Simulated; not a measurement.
**Ir2As: single-point calculation**

Ir2As (6 atoms in the cell), computed with DFT, PBE, plane waves, norm-conserving potentials, no spin polarisation.

The structure was made by swapping elements on the sites of another compound; it need not be a known phase. Figures and captions count atoms from 1; the log counts them from 0 in places.

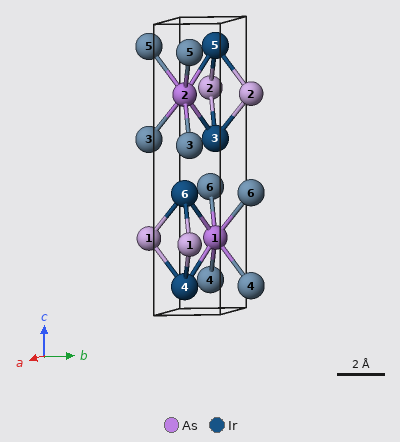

**Figure 1.** The structure (ball-and-stick view of the cell of the calculation, seen at an oblique angle; neighbours outside the cell are drawn fainter; atoms are numbered from 1 in the order of the input).

Input file:
```yaml
crystal:
  lattice:
    - [2.8833858668, 0.0, 0.0]
    - [-1.4416929334, 2.4970854096, 0.0]
    - [0.0, 0.0, 12.6071801667]
  atoms:
    - { symbol: As, position: [0.3333333333, 0.6666666667, 0.25] }
    - { symbol: As, position: [0.6666666667, 0.3333333333, 0.75] }
    - { symbol: Ir, position: [0.3333333333, 0.6666666667, 0.5903152708] }
    - { symbol: Ir, position: [0.6666666667, 0.3333333333, 0.0903152708] }
    - { symbol: Ir, position: [0.3333333333, 0.6666666667, 0.9096847292] }
    - { symbol: Ir, position: [0.6666666667, 0.3333333333, 0.4096847292] }
kpoints:
  mp_grid: { grid: [12, 12, 4] }
hamiltonian:
  xc: pbe
  pseudopotentials: { kind: nc, accuracy: standard }
scf:
  occupations: { method: cold, width: 0.2 }
output:
  forces: true
  eigenvalues: true
  stress: true
```

Hardware: 1 thread of Intel Xeon (Sapphire Rapids), 192 GiB of memory available, shared host.

Run as:
```bash
dft run input.yaml --threads 1 --pin off --max-ram 2560MiB --backend cpu --events-out ev --progress --plain --runs-dir out
```

Output:
```
Engine: dft, x86_64-unknown-linux-gnu
Pseudopotentials: kind: nc
Pseudopotential: As, nc, valence charge 15, recommended cutoff 1142.878222 eV (normal), As.nc.paw (PseudoDojo's, or run here from an input of PseudoDojo's; its table is named by hamiltonian.pseudopotentials.accuracy)
Pseudopotential: Ir, nc, valence charge 17, recommended cutoff 925.187132 eV (normal), Ir.nc.paw (PseudoDojo's, or run here from an input of PseudoDojo's; its table is named by hamiltonian.pseudopotentials.accuracy)
Functional definition: PBE
  parameter kappa = 0.804
  parameter beta = 0.06672455060314922
  exchange = pbe_x(kappa = kappa, mu = beta*pi^2/3)
  correlation = pbe_c(beta = beta)
Crystal: 6 atoms, lattice volume = 90.772 Å³
Basis set: ecut = 1142.878222 eV, 7899 PW (Γ), exchange–correlation on 64×64×288 points (8 copies of the dense FFT grid, shifted against one another)
Bands: 59, of which v1, the nominal top of the filled ones, is band 49 counted from 1 (48 counted from 0)
Symmetry: 24 space group operations
Space group: P63/mmc (ITA 194), of the structure as read, at distance tolerance 4.5e-5 Å
k-points: 57 of 576
Non-local potential: As, projectors of the file, l = 0: 2, l = 1: 2, l = 2: 2
Non-local potential: Ir, projectors of the file, l = 0: 2, l = 1: 2, l = 2: 2, l = 3: 2
Initial density: superposition of atomic densities (chi_scale 0.1, normalization cell, long waves kept (reshape's long-wave potential 0.01 eV rms))
Initial wavefunctions: pseudopotential atomic-orbital guess
Functional: x = pbe(κ = 0.804, μ = 0.2195149727645171), c = pbe(β = 0.06672455060314922)
SCF iter   1: F=—  HF=-18305.739355 eV  |F-HF|=—  |Δ(HF+E_count)|=         —  Δρ=3.46e-2  dr2=2.72e0  ethr=3.10e-3  ⟨swp⟩=6.1  Hψ=11737  notcnv=0  defer=5
preconditioner: auto → Kerker (q_TF=auto, 2.763 Å⁻¹)  [metal: Δε(μ)=0.050 eV  Ē_g=7.719 eV  σ=0.200 eV  W_gap=0.16  n_scr=40 (ndim 8)  ℏωp=26.4 eV  f_vac=0.000  D(μ)=3.42/eV (n_scr^D=28)]
SCF iter   2: F=—  HF=-18305.418330 eV  |F-HF|=—  |Δ(HF+E_count)|=   3.21e-1  S|Δr|=    0.00e0  Δρ=2.01e-2  dr2=8.34e-1  ethr=2.77e-3  ⟨swp⟩=1.0  Hψ=3876  notcnv=0  defer=8
SCF iter   3: F=—  HF=-18305.249355 eV  |F-HF|=—  |Δ(HF+E_count)|=   1.69e-1  S|Δr|=    0.00e0  Δρ=4.31e-3  dr2=5.00e-2  ethr=8.51e-4  ⟨swp⟩=2.5  Hψ=4874  notcnv=0  defer=8
SCF iter   4: F=—  HF=-18305.243038 eV  |F-HF|=—  |Δ(HF+E_count)|=   6.32e-3  S|Δr|=    0.00e0  Δρ=1.53e-3  dr2=2.37e-3  ethr=5.10e-5  ⟨swp⟩=2.2  Hψ=5959  notcnv=0  defer=54
SCF iter   5: F=—  HF=-18305.242632 eV  |F-HF|=—  |Δ(HF+E_count)|=   4.06e-4  S|Δr|=    0.00e0  Δρ=4.59e-4  dr2=3.29e-4  ethr=2.42e-6  ⟨swp⟩=2.0  Hψ=4789  notcnv=0  defer=56
SCF iter   6: F=—  HF=-18305.242590 eV  |F-HF|=—  |Δ(HF+E_count)|=   4.24e-5  S|Δr|=    0.00e0  Δρ=1.10e-4  dr2=5.13e-6  ethr=3.36e-7  ⟨swp⟩=2.6  Hψ=5812  notcnv=0  defer=56
SCF iter   7: F=—  HF=-18305.243151 eV  |F-HF|=—  |Δ(HF+E_count)|=   5.61e-4  S|Δr|=    0.00e0  Δρ=3.29e-5  dr2=2.76e-7  ethr=5.23e-9  ⟨swp⟩=2.5  Hψ=5392  notcnv=0  defer=94
SCF iter   8: F=-18305.243151 eV  HF=-18305.243151 eV  |F-HF|=6.65e-9  |Δ(HF+E_count)|=   6.55e-8  S|Δr|=    0.00e0  Δρ=6.17e-6  dr2=3.24e-8  ethr=1.02e-10  ⟨swp⟩=10.4  Hψ=14521  notcnv=0
SCF 1 converged in 8 iterations: F = -18305.243151 eV  dr2 = 3.24e-8
SCF converged after 8 iterations
Stability not checked: this state was not tested for a lower state beside it, because cold or Methfessel-Paxton smearing, or corrected tetrahedra, fill the levels in a way that the test cannot read (fill_not_monotonic; see scf.lower_state_search)
Free energy (F): -18305.243151 eV
Harris-Foulkes:  -18305.243151 eV  (|F-HF|=6.65e-9)
Internal energy: -18305.252346 eV  (E = F + TS)
E sigma→0 (E₀):  -18305.246216 eV
Entropy (-TS):   0.009195 eV (1.532 meV/atom)
Fermi energy:    21.639501 eV
--- Per-component energies (eV) ---
  E_band       = -739.841678
  E_kinetic    = 7669.408687
  E_local      = -9651.315227  (includes V_loc(G=0)·N_el)
  E_nonlocal   = -2217.926030
  E_hartree    = 3016.899311
  E_xc         = -3675.524312
  E_vxc        = -2573.810632  (∫ρ·V_xc dr)
  E_ewald      = -13446.794775
  E_smearing   = 0.009195  (= −TS)
  E_closure    = -0.000000  (closes the sum)
  Σ components = -18305.243151   (vs F -18305.243151, Δ=0.00e0)
--- Forces (eV/Å), atoms counted from 1 ---
  atom   1  As    -0.00000000    -0.00000000    -0.00000000
  atom   2  As     0.00000000     0.00000000     0.00000000
  atom   3  Ir     0.00000000    -0.00000000     0.01449861
  atom   4  Ir     0.00000000     0.00000000     0.01449861
  atom   5  Ir     0.00000000    -0.00000000    -0.01449861
  atom   6  Ir     0.00000000     0.00000000    -0.01449861
  max |Σ_I F_I| component: 5.09e-17 eV/Å
--- Stress (GPa, compression-positive) ---
       -0.195215       0.000000      -0.000000
        0.000000      -0.195215       0.000000
       -0.000000       0.000000      -0.494916
  P = ⅓ Tr σ = -0.2951 GPa (-2.951 kbar)
--- Band table (eV; the first three rows and the last of 57) ---
  k-point 0: bands = ["-70.8222", "-70.8222", "-70.8034", "-70.8034", "-27.7819", "-27.7782", "-27.5298", "-27.5260", "-27.4692", "-27.4692", "-27.4692", "-27.4692", "-27.4287", "-27.4287", "-27.4287", "-27.4287", "-15.1681", "-15.1681", "-15.1681", "-15.1681", "-15.1074", "-15.1074", "-15.0849", "-15.0849", "-15.0849", "-15.0849", "6.1461", "6.2845", "11.7503", "13.1344", "14.0247", "15.0479", "17.0443", "17.8687", "18.3524", "18.3524", "18.4446", "18.4862", "18.4862", "18.6389", "18.6389", "18.7034", "18.7034", "18.8762", "19.8799", "19.8799", "20.1773", "20.1773", "21.0237", "21.0237", "21.2531", "21.2531", "24.8981", "27.1094", "27.1094", "27.2855", "27.2855", "28.7163", "29.9042"]
  k-point 1: bands = ["-70.8222", "-70.8222", "-70.8034", "-70.8034", "-27.7813", "-27.7788", "-27.5292", "-27.5265", "-27.4692", "-27.4692", "-27.4692", "-27.4692", "-27.4287", "-27.4287", "-27.4287", "-27.4287", "-15.1681", "-15.1681", "-15.1681", "-15.1681", "-15.1074", "-15.1074", "-15.0849", "-15.0849", "-15.0849", "-15.0849", "6.1654", "6.2631", "11.8836", "12.7746", "14.3474", "14.9797", "17.1577", "17.7587", "18.3683", "18.3683", "18.4606", "18.4606", "18.4737", "18.6530", "18.6530", "18.6964", "18.6964", "18.7557", "19.9195", "19.9195", "20.1277", "20.1277", "21.0645", "21.0645", "21.2246", "21.2246", "25.3014", "27.1348", "27.1348", "27.2593", "27.2593", "27.6739", "30.8195"]
  k-point 2: bands = ["-70.8222", "-70.8222", "-70.8034", "-70.8034", "-27.7801", "-27.7801", "-27.5278", "-27.5278", "-27.4692", "-27.4692", "-27.4692", "-27.4692", "-27.4287", "-27.4287", "-27.4287", "-27.4287", "-15.1681", "-15.1681", "-15.1681", "-15.1681", "-15.1074", "-15.1074", "-15.0849", "-15.0849", "-15.0849", "-15.0849", "6.2132", "6.2132", "12.2554", "12.2554", "14.7514", "14.7514", "17.4572", "17.4572", "18.4103", "18.4103", "18.4103", "18.4103", "18.5731", "18.5731", "18.6776", "18.6776", "18.6776", "18.6776", "20.0190", "20.0190", "20.0190", "20.0190", "21.1503", "21.1503", "21.1503", "21.1503", "26.3315", "26.3315", "27.1967", "27.1967", "27.1967", "27.1967", "31.6115"]
  k-point 56: bands = ["-70.7920", "-70.7920", "-70.7920", "-70.7920", "-27.7227", "-27.7227", "-27.7226", "-27.7226", "-27.7109", "-27.7109", "-27.6327", "-27.6327", "-27.5588", "-27.5588", "-27.5577", "-27.5577", "-15.1428", "-15.1428", "-15.1419", "-15.1419", "-15.1012", "-15.1012", "-15.1000", "-15.1000", "-15.0752", "-15.0752", "11.0074", "11.0074", "14.9424", "14.9424", "14.9549", "14.9549", "15.9999", "15.9999", "17.0267", "17.0267", "17.1103", "17.1103", "17.8847", "17.8847", "18.0545", "18.0545", "19.8005", "19.8005", "20.2145", "20.2145", "21.0663", "21.0663", "21.7223", "21.7223", "22.2207", "22.2207", "24.6563", "24.6563", "25.2028", "25.2028", "27.6435", "27.6435", "28.4701"]
```

Summary:

| quantity | value |
| --- | --- |
| outcome | converged |
| space group (tolerance 0.01 Å) | P6₃/mmc (194) |
| electrons treated | 98 |
| free energy | −18305.2432 eV |
| Fermi energy | 21.640 eV |
| gap on the k-point mesh | none (metallic) |
| pressure | −0.30 GPa |
| largest force (length of the vector) | 0.014 eV/Å |
| wall time | 46 s |
| peak memory | 0.97 GiB |

Notes:

Settings chosen away from the usual ones: hamiltonian.pseudopotentials set to {"kind": "nc", "accuracy": "standard"}; scf.occupations.method set to cold (from gaussian); scf.occupations.width set to 0.2 (from 0.1); basis.ecutwfc removed. These settings are looser than, or depart from, a standard set-up, so the numbers are not reference values for this system. Spin–orbit coupling is left out, which matters for Ir.
